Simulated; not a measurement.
**Geometry relaxation, with input and output: SiH$_{4}$O**

System: SiH$_{4}$O.
Method: RKS PBE/def2-SVPD.

The input holds or restrains some coordinates. It belongs to a series of runs on one base structure; here: pulled along the bonds that form and break, towards end B. Figures and captions count atoms from 1; the log counts them from 0 in places.

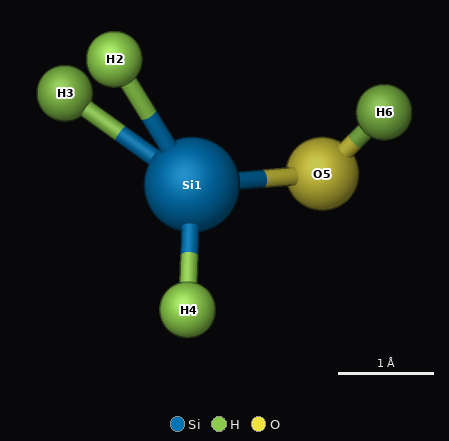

*The structure as given in the input (ball-and-stick view, seen at a tilt; atoms are numbered from 1 in the order of the input).*

### The input
```yaml
crystal:
  periodic: [false, false, false]
  atoms:
    - { symbol: Si, position_ang: [0.0, 0.0, 0.0] }
    - { symbol: H, position_ang: [0.9994, 0.0, 1.3254] }
    - { symbol: H, position_ang: [1.5827, 0.0, 0.5009] }
    - { symbol: H, position_ang: [-0.6877, 1.1914, -0.4862] }
    - { symbol: O, position_ang: [-0.7913, -1.3709, -0.5594] }
    - { symbol: H, position_ang: [-1.2459, -1.8365, 0.2129] }
basis:
  gaussian: { orbitals: def2-SVPD }
hamiltonian:
  xc: pbe
relax:
  f_tol: 0.15
  max_steps: 25
  restrain:
    - { distance: [1, 2], at: 0.66, k: 30.0 }
    - { distance: [0, 1], at: 2.66, k: 30.0 }
    - { distance: [0, 2], at: 2.66, k: 30.0 }
```

Run as:
```bash
dft run input.yaml --threads 1 --pin off --max-ram 2048MiB --backend cpu --events-out ev --progress --plain --runs-dir out
```

### The program's output
```
The last accepted step is kept in [file] (removed where the run ends without a failure and the disk answers)
Engine: dft, aarch64-unknown-linux-gnu
Functional definition: PBE
  parameter kappa = 0.804
  parameter beta = 0.06672455060314922
  exchange = pbe_x(kappa = kappa, mu = beta*pi^2/3)
  correlation = pbe_c(beta = beta)
669 factors; their error is unknown
mean field evaluation 1: about -9971.0004 eV, gradient 5.5e1 eV
mean field evaluation 2: about -9927.3541 eV, gradient 1.5e2 eV
mean field evaluation 4: about -9976.0435 eV, gradient 1.0e1 eV
mean field evaluation 8: about -9976.5505 eV, gradient 1.2e-1 eV
mean field evaluation 16: about -9976.5307 eV, gradient 7.0e-5 eV
mean field -9976.53069534 eV, -366.6307407182 hartree, gradient 7.0e-5 eV, S^2 0.000000; 0 other end points of the search recorded, 0 dependent functions left out
the calculation of the forces begins
reference -9976.53073367 eV, -366.6307421270 hartree; 13, 13 occupied and 66, 66 virtual orbitals, 669 factors
relax step   1: F+E_penalty+E_count = -9976.53069534 eV  Δ(F+E_penalty+E_count) = +0.000e0 eV  max|allowed force component| = 3.214e0 eV/Å  E_restraint = 31.83604869 eV  max|allowed force component, restraints' pulls added| = 4.441e1 eV/Å  Δτ_max = 0.0000 Å  (27 SCF iters, accepted)
  distance H 1 - H 2 = 1.0100 Å
  distance Si 0 - H 1 = 1.6600 Å
  distance Si 0 - H 2 = 1.6601 Å
these checks for a lower state are left out or cut short: starts, cluster_reference, orbital_swaps, neighbouring_geometries, increment
669 factors; their error is unknown
mean field -9975.28352649 eV, -366.5849081084 hartree, gradient 5.1e-6 eV, S^2 0.000000; 0 other end points of the search recorded, 0 dependent functions left out
[... from here on the field's lines of each further geometry are left out, up to the last ...]
relax step   2: F+E_penalty+E_count = -9975.28352649 eV  Δ(F+E_penalty+E_count) = +1.247e0 eV  max|allowed force component| = 4.578e0 eV/Å  E_restraint = 16.54934442 eV  max|allowed force component, restraints' pulls added| = 2.884e1 eV/Å  Δτ_max = 0.1950 Å  (38 SCF iters, accepted)
relax step   3: F+E_penalty+E_count = -9974.11784822 eV  Δ(F+E_penalty+E_count) = +1.166e0 eV  max|allowed force component| = 3.914e0 eV/Å  E_restraint = 5.89688295 eV  max|allowed force component, restraints' pulls added| = 1.594e1 eV/Å  Δτ_max = 0.1950 Å  (38 SCF iters, accepted)
relax step   4: F+E_penalty+E_count = -9973.88255408 eV  Δ(F+E_penalty+E_count) = +2.353e-1 eV  max|allowed force component| = 2.872e0 eV/Å  E_restraint = 0.45784295 eV  max|allowed force component, restraints' pulls added| = 4.349e0 eV/Å  Δτ_max = 0.1917 Å  (41 SCF iters, accepted)
relax step   5: F+E_penalty+E_count = -9974.92423509 eV  Δ(F+E_penalty+E_count) = -1.042e0 eV  max|allowed force component| = 5.068e0 eV/Å  E_restraint = 0.07411964 eV  max|allowed force component, restraints' pulls added| = 5.203e0 eV/Å  Δτ_max = 0.1938 Å  (55 SCF iters, accepted)
relax step   6: F+E_penalty+E_count = -9976.18717919 eV  Δ(F+E_penalty+E_count) = -1.263e0 eV  max|allowed force component| = 2.914e0 eV/Å  E_restraint = 0.10301594 eV  max|allowed force component, restraints' pulls added| = 3.789e0 eV/Å  Δτ_max = 0.1967 Å  (34 SCF iters, accepted)
relax step   7: F+E_penalty+E_count = -9976.95572111 eV  Δ(F+E_penalty+E_count) = -7.685e-1 eV  max|allowed force component| = 2.542e0 eV/Å  E_restraint = 0.08329138 eV  max|allowed force component, restraints' pulls added| = 2.542e0 eV/Å  Δτ_max = 0.1948 Å  (35 SCF iters, accepted)
relax step   8: F+E_penalty+E_count = -9977.65420771 eV  Δ(F+E_penalty+E_count) = -6.985e-1 eV  max|allowed force component| = 1.569e0 eV/Å  E_restraint = 0.09602985 eV  max|allowed force component, restraints' pulls added| = 1.508e0 eV/Å  Δτ_max = 0.1949 Å  (34 SCF iters, accepted)
relax step   9: F+E_penalty+E_count = -9977.92239023 eV  Δ(F+E_penalty+E_count) = -2.682e-1 eV  max|allowed force component| = 2.264e0 eV/Å  E_restraint = 0.05732201 eV  max|allowed force component, restraints' pulls added| = 1.630e0 eV/Å  Δτ_max = 0.1912 Å  (34 SCF iters, accepted)
relax step  10: F+E_penalty+E_count = -9978.05944027 eV  Δ(F+E_penalty+E_count) = -1.371e-1 eV  max|allowed force component| = 1.611e0 eV/Å  E_restraint = 0.20515382 eV  max|allowed force component, restraints' pulls added| = 3.408e0 eV/Å  Δτ_max = 0.1952 Å  (27 SCF iters, rejected (line search))
relax step  11: F+E_penalty+E_count = -9978.07332115 eV  Δ(F+E_penalty+E_count) = -1.509e-1 eV  max|allowed force component| = 1.720e0 eV/Å  E_restraint = 0.06167522 eV  max|allowed force component, restraints' pulls added| = 1.189e0 eV/Å  Δτ_max = 0.0949 Å  (28 SCF iters, accepted)
relax step  12: F+E_penalty+E_count = -9978.15354839 eV  Δ(F+E_penalty+E_count) = -8.023e-2 eV  max|allowed force component| = 1.724e0 eV/Å  E_restraint = 0.06298432 eV  max|allowed force component, restraints' pulls added| = 5.851e-1 eV/Å  Δτ_max = 0.0993 Å  (29 SCF iters, accepted)
relax step  13: F+E_penalty+E_count = -9978.18620708 eV  Δ(F+E_penalty+E_count) = -3.266e-2 eV  max|allowed force component| = 1.780e0 eV/Å  E_restraint = 0.06151175 eV  max|allowed force component, restraints' pulls added| = 2.548e-1 eV/Å  Δτ_max = 0.1488 Å  (29 SCF iters, accepted)
relax step  14: F+E_penalty+E_count = -9978.17380719 eV  Δ(F+E_penalty+E_count) = +1.240e-2 eV  max|allowed force component| = 2.070e0 eV/Å  E_restraint = 0.04958928 eV  max|allowed force component, restraints' pulls added| = 4.954e-1 eV/Å  Δτ_max = 0.0937 Å  (29 SCF iters, rejected (line search))
the calculation of the forces begins
reference -9978.19435326 eV, -366.6918790191 hartree; 13, 13 occupied and 66, 66 virtual orbitals, 669 factors
relax step  15: F+E_penalty+E_count = -9978.19431522 eV  Δ(F+E_penalty+E_count) = -8.108e-3 eV  max|allowed force component| = 1.740e0 eV/Å  E_restraint = 0.06330553 eV  max|allowed force component, restraints' pulls added| = 1.436e-1 eV/Å  Δτ_max = 0.0458 Å  (27 SCF iters, accepted)
  distance H 1 - H 2 = 0.7249 Å
  distance Si 0 - H 1 = 2.6584 Å
  distance Si 0 - H 2 = 2.6605 Å
669 factors; their error is unknown
mean field evaluation 128: about -9978.1943 eV, gradient 1.5e-5 eV
```

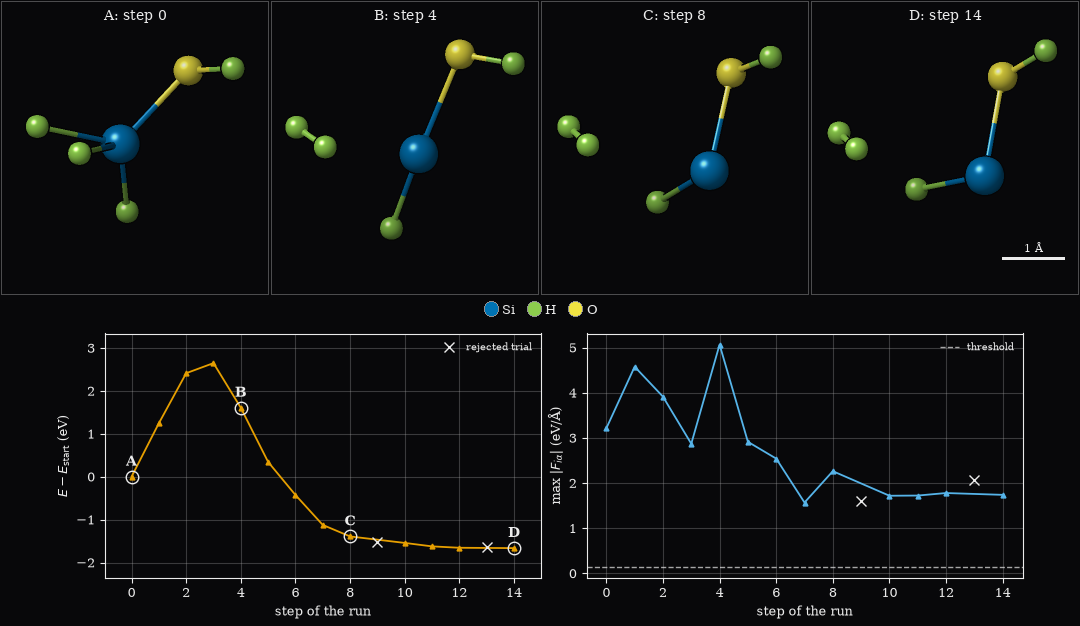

*Frames of the restrained relaxation (ball-and-stick view, seen at a tilt) above the curves, on which the letters mark them (the first geometry is step 0 here and step 1 in the log).*

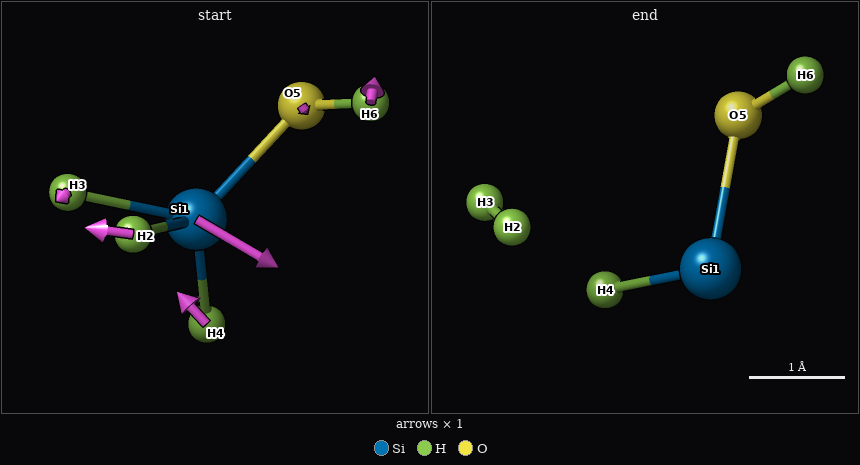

*Before (left) and after (right) the restrained relaxation, at one scale (ball-and-stick view, seen at a tilt). The pink arrows give the displacements, at true length.*

The energy falls by 1.664 eV in 14 geometry steps. Largest force component: 3.2 eV/Å at the start, 1.7 eV/Å at the end. The line search rejected the trial steps at points 9, 13 (counted from 0) and went back. Si1 moves most after the best rigid fit: 1.03 Å. Largest moves by element: Si 1.03 Å, H 0.56 Å, O 0.12 Å. Among the contacts that change: Si1–H2 1.660 → 2.658 Å, H2–H3 1.010 → 0.725 Å, Si1–H4 1.459 → 1.554 Å, O5–H6 1.010 → 0.974 Å. New bonds form: H2–H3 (1.01 → 0.72 Å). Bonds break: Si1–H2 (1.66 → 2.66 Å), Si1–H3 (1.66 → 2.66 Å). Among the angles that change: H4–Si1–O5 109.5° → 93.6°, Si1–O5–H6 109.5° → 112.5°. (Atoms are counted from 1 in the order of the input.)

```
mean field -9978.19431522 eV, -366.6918776212 hartree, gradient 1.5e-5 eV, S^2 0.000000; 1 other end points of the search recorded, 0 dependent functions left out
the calculation of the forces begins
reference -9978.19435326 eV, -366.6918790191 hartree; 13, 13 occupied and 66, 66 virtual orbitals, 669 factors
Total energy: -9978.19435326 eV, -366.6918790191 hartree
Atom 0 at    -0.956287     0.125104     0.367927 Å, force     0.029795     0.092577     0.006840 eV/Å
Atom 1 at     1.502062     0.085410     1.378757 Å, force    -0.490256    -0.106116     1.719550 eV/Å
Atom 2 at     1.685976     0.122204     0.678498 Å, force     0.470147     0.117206    -1.739727 eV/Å
Atom 3 at    -0.277238     1.014254    -0.710340 Å, force     0.000528    -0.033950     0.036440 eV/Å
Atom 4 at    -0.856879    -1.293386    -0.583740 Å, force    -0.024533    -0.061620     0.011053 eV/Å
Atom 5 at    -1.240434    -2.069586    -0.137503 Å, force     0.014320    -0.008096    -0.034157 eV/Å
Dipole moment:    -0.022944    -0.155974     0.166917 e Å
```

### Trajectory as extended XYZ (Å, eV, eV/Å), 15 frames, from step=1 to step=15
```
6
Properties=species:S:1:pos:R:3:forces:R:3 step=1 energy=-9976.53069
Si    0.0000    0.0000    0.0000    2.2531   0.2552   1.5107
H     0.9994    0.0000    1.3254   -2.8972  -0.0276   1.3389
H     1.5827    0.0000    0.5009    0.3213   0.0165  -3.2142
H    -0.6877    1.1914   -0.4862    0.2716   0.6065   0.1838
O    -0.7913   -1.3709   -0.5594   -0.5227  -1.4404   1.5489
H    -1.2459   -1.8365    0.2129    0.5738   0.5898  -1.3681
6
Properties=species:S:1:pos:R:3:forces:R:3 step=2 energy=-9975.28353
Si   -0.1587    0.0118   -0.1127    4.5780  -0.1474   3.1227
H     1.0994    0.0002    1.3833   -2.1250   0.0159  -0.4504
H     1.6708    0.0005    0.5756   -1.0307   0.0621  -1.8827
H    -0.6989    1.2091   -0.4942   -0.6508   2.4049  -0.4492
O    -0.8100   -1.4017   -0.5678   -0.9291  -2.5112   0.5324
H    -1.2455   -1.8360    0.2094    0.1576   0.1757  -0.8727
6
Properties=species:S:1:pos:R:3:forces:R:3 step=3 energy=-9974.11785
Si   -0.3171    0.0168   -0.2263    3.9141   0.1870   2.7354
H     1.2241   -0.0016    1.4075   -0.9159   0.0267  -0.9016
H     1.7366   -0.0009    0.6849   -0.9638   0.0503  -0.5827
H    -0.7144    1.2467   -0.5050   -0.8545   3.7876  -0.6316
O    -0.8242   -1.4388   -0.5735   -0.9445  -3.8152  -0.3585
H    -1.2478   -1.8383    0.2060   -0.2353  -0.2364  -0.2611
6
Properties=species:S:1:pos:R:3:forces:R:3 step=4 energy=-9973.88255
Si   -0.4692    0.0382   -0.3409    1.1649  -1.0299   1.0450
H     1.3733   -0.0023    1.4132   -1.8502   0.0256   1.6914
H     1.7969   -0.0017    0.8223    1.1718   0.0234  -2.3007
H    -0.7344    1.3520   -0.5218   -0.2473   2.8719  -0.3133
O    -0.8427   -1.5363   -0.5869    0.2334  -1.4409  -0.5611
H    -1.2667   -1.8659    0.2077   -0.4726  -0.4501   0.4386
6
Properties=species:S:1:pos:R:3:forces:R:3 step=5 energy=-9974.92424
Si   -0.5970    0.0933   -0.2788   -0.2228  -2.9388   5.0676
H     1.4428   -0.0053    1.4295   -0.5308   0.0376   1.2043
H     1.8339   -0.0145    0.8133    1.1620   0.0056  -1.0036
H    -0.7240    1.5120   -0.5893   -0.3072   2.4409  -3.1148
O    -0.6988   -1.6510   -0.5261   -1.0993  -0.0664  -1.4104
H    -1.3996   -1.9505    0.1449    0.9981   0.5211  -0.7432
6
Properties=species:S:1:pos:R:3:forces:R:3 step=6 energy=-9976.18718
Si   -0.6790    0.0822   -0.1003   -1.1958  -1.2189   2.9144
H     1.5060   -0.0064    1.4529   -0.8362   0.0467   1.4588
H     1.8642   -0.0177    0.8238    1.1262  -0.0048  -1.4917
H    -0.7293    1.5856   -0.7181    0.5607  -0.5863  -1.6772
O    -0.6917   -1.6928   -0.5572   -0.6926   1.5011  -0.6241
H    -1.4129   -1.9670    0.0924    1.0376   0.2622  -0.5802
6
Properties=species:S:1:pos:R:3:forces:R:3 step=7 energy=-9976.95572
Si   -0.7622    0.0558    0.0739   -0.7569  -0.1348   0.8077
H     1.5165   -0.0067    1.4543   -0.8328   0.0270   1.5848
H     1.8356   -0.0105    0.8056    0.9761   0.0173  -1.6695
H    -0.6645    1.5412   -0.8060    0.4477  -1.5994  -0.3761
O    -0.7248   -1.6334   -0.5934    0.6795   2.5425  -1.1549
H    -1.3433   -1.9624    0.0591   -0.5137  -0.8527   0.8080
6
Properties=species:S:1:pos:R:3:forces:R:3 step=8 energy=-9977.65421
Si   -0.8445    0.0866    0.2328   -0.2105   0.2260  -0.7231
H     1.5380    0.0014    1.4667   -0.6015   0.0331   1.4887
H     1.7922   -0.0064    0.7852    0.6813   0.0070  -1.5694
H    -0.5879    1.3757   -0.8747    0.1251  -1.5080   0.5249
O    -0.7653   -1.4666   -0.6463   -0.7830   1.0574   1.1779
H    -1.2753   -2.0066    0.0299    0.7886   0.1845  -0.8989
6
Properties=species:S:1:pos:R:3:forces:R:3 step=9 energy=-9977.92239
Si   -0.8510    0.0886    0.3106   -0.0887   0.8708  -0.8276
H     1.5147    0.0099    1.4518   -0.8079   0.0515   2.1812
H     1.7539   -0.0030    0.7818    0.9193  -0.0165  -2.2641
H    -0.5511    1.1880   -0.8759    0.0309  -0.7823   0.6838
O    -0.8388   -1.3249   -0.6885   -0.6339  -0.5174   1.6304
H    -1.1704   -1.9748    0.0139    0.5803   0.3939  -1.4037
6
Properties=species:S:1:pos:R:3:forces:R:3 step=10 energy=-9978.05944 accepted=F
Si   -0.8819    0.0821    0.3588    0.0116   0.7067  -0.6700
H     1.5538    0.2011    1.4472    0.0182  -0.0879  -0.1955
H     1.7413   -0.1115    0.7616    0.0386   0.1056   0.1234
H    -0.5000    1.1056   -0.8161    0.0417  -0.3615   0.5575
O    -0.8254   -1.2884   -0.6825   -1.0130  -1.2579   1.6111
H    -1.2308   -2.0049   -0.0754    0.9028   0.8950  -1.4266
6
Properties=species:S:1:pos:R:3:forces:R:3 step=11 energy=-9978.07332
Si   -0.8777    0.1037    0.3237   -0.0912   0.5386  -0.4089
H     1.5335    0.0903    1.4523   -0.5383   0.3029   1.6394
H     1.7434   -0.0343    0.7707    0.6281  -0.2795  -1.7199
H    -0.4925    1.1252   -0.8357    0.0018  -0.3837   0.3470
O    -0.9037   -1.2919   -0.6862   -0.2398  -0.6050   1.1886
H    -1.1458   -2.0091   -0.0312    0.2393   0.4266  -1.0462
6
Properties=species:S:1:pos:R:3:forces:R:3 step=12 energy=-9978.15355
Si   -0.9050    0.1199    0.3455   -0.0853   0.1162  -0.1757
H     1.5240    0.1035    1.4265   -0.5341   0.2176   1.6539
H     1.7269    0.0115    0.7369    0.5690  -0.1953  -1.7240
H    -0.4180    1.0790   -0.7889    0.0529  -0.1568   0.1158
O    -0.8809   -1.2910   -0.6442   -0.1665  -0.1760   0.5851
H    -1.1898   -2.0390   -0.0823    0.1640   0.1943  -0.4550
6
Properties=species:S:1:pos:R:3:forces:R:3 step=13 energy=-9978.18621
Si   -0.9501    0.1238    0.3656    0.0521   0.0136  -0.1191
H     1.5045    0.1122    1.3867   -0.5127   0.0668   1.7494
H     1.6928    0.0780    0.6884    0.5008  -0.0557  -1.7798
H    -0.2949    1.0338   -0.7185   -0.0406  -0.0984   0.0691
O    -0.8771   -1.2926   -0.6065   -0.0392  -0.0517   0.2548
H    -1.2180   -2.0711   -0.1220    0.0395   0.1254  -0.1744
6
Properties=species:S:1:pos:R:3:forces:R:3 step=14 energy=-9978.17381 accepted=F
Si   -0.9713    0.1219    0.3733    0.0317  -0.0468  -0.0107
H     1.4995    0.0984    1.3543   -0.5322  -0.2014   2.0697
H     1.6710    0.1587    0.6602    0.5079   0.2000  -2.0551
H    -0.2250    0.9949   -0.6696    0.0045  -0.0414  -0.0044
O    -0.8302   -1.3154   -0.5509    0.1799   0.4954  -0.2682
H    -1.2869   -2.0746   -0.1736   -0.1918  -0.4058   0.2688
6
Properties=species:S:1:pos:R:3:forces:R:3 step=15 energy=-9978.19432
Si   -0.9563    0.1251    0.3679    0.0298   0.0926   0.0068
H     1.5021    0.0854    1.3788   -0.4903  -0.1061   1.7195
H     1.6860    0.1222    0.6785    0.4701   0.1172  -1.7397
H    -0.2772    1.0143   -0.7103    0.0005  -0.0340   0.0364
O    -0.8569   -1.2934   -0.5837   -0.0245  -0.0616   0.0111
H    -1.2404   -2.0696   -0.1375    0.0143  -0.0081  -0.0342
```

### Results in brief

```tsv
quantity	value
outcome	converged under the restraints of the input
total energy	−9978.1944 eV
mean-field energy	−9978.1944 eV
largest force (length of the vector) at the end, held atoms and coordinates included	1.806 eV/Å
hardware	1 thread of Arm Neoverse V1, 24 GiB of memory available, shared host
wall time	25 s
peak memory	0.12 GiB
```
